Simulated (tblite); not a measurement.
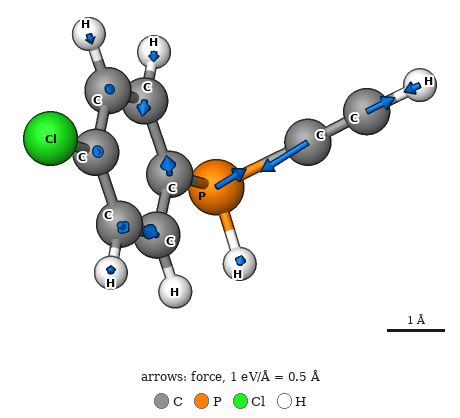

Starting geometry of C$_{8}$H$_{6}$ClP with the computed forces as blue arrows. Style: ball-and-stick. Shown from a free direction.

Computed with GFN2-xTB geometry optimisation, gas phase (tblite 0.8.0). 

Question: Is this structure relaxed? If not, where do the atoms go?

Answer: It isn't relaxed: the largest force vector, on a C atom, is 2.01 eV/Å. The final displacements have little in common with the starting forces (cosine between the two patterns 0.08). The largest move after the best rigid fit is that of an H atom, 0.84 Å. By element the largest moves are H 0.84 Å, C 0.52 Å, P 0.35 Å, Cl 0.22 Å. Near-neighbour distances that change, for instance: C–P 1.837 → 1.764 Å, C–C 1.418 → 1.391 Å, C–C 1.407 → 1.382 Å, C–P 1.815 → 1.835 Å. Among the angles between lasting bonds that change: C–C–P 178.6° → 173.6°, C–P–H 98.9° → 95.0°, C–P–H 97.6° → 94.7°. Groups turn about C–P by about 30°. The energy falls by 3.65 kcal/mol in 103 geometry steps. Cost: 0.99 s on 1 thread of Arm Neoverse V1, with other jobs on the host.
